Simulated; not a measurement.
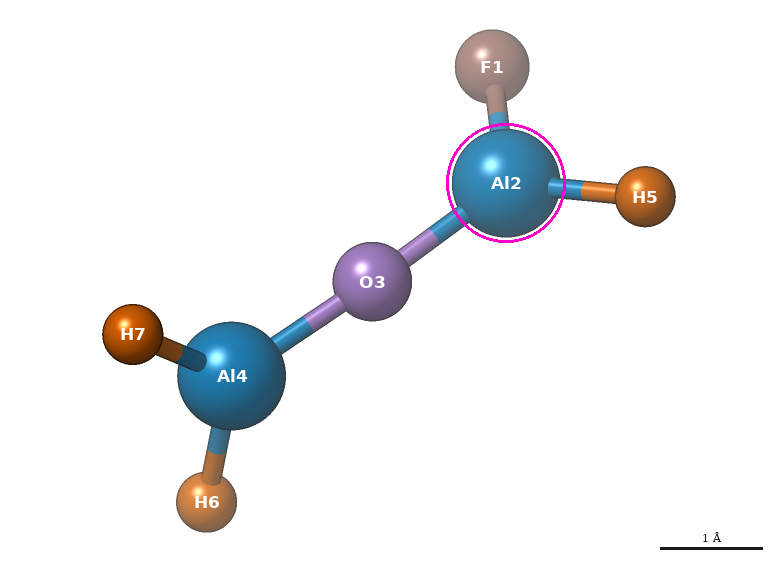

Orthographic view. Distant atoms are faded towards the background colour. The geometry was computed by an optimisation with PBE0-D4/def2-TZVP. No frequency run is at hand to confirm it as a minimum.

Q: Name the neighbours of the circled atom.

A: The circled atom is Al2; it is bonded to F1, O3, H5.

Q: Which atom is nearest the viewer?

A: H7, 1.5 Å in front of the mean position.

Q: What is the shortest path along bonds from the circled atom to H7?

A: Al2–O3–Al4–H7, 3 bonds; through space the two are 4.34 Å apart.

Q: Which atom is farthest from the viewer?

A: F1, 1.5 Å behind the mean position.

Timing: the PBE0-D4/def2-TZVP relaxation behind this (7 atoms in its input) took 1.8 min (wall time) on 2 threads of Arm Neoverse V2. The host was shared, so the time is rough. The program was a development build.
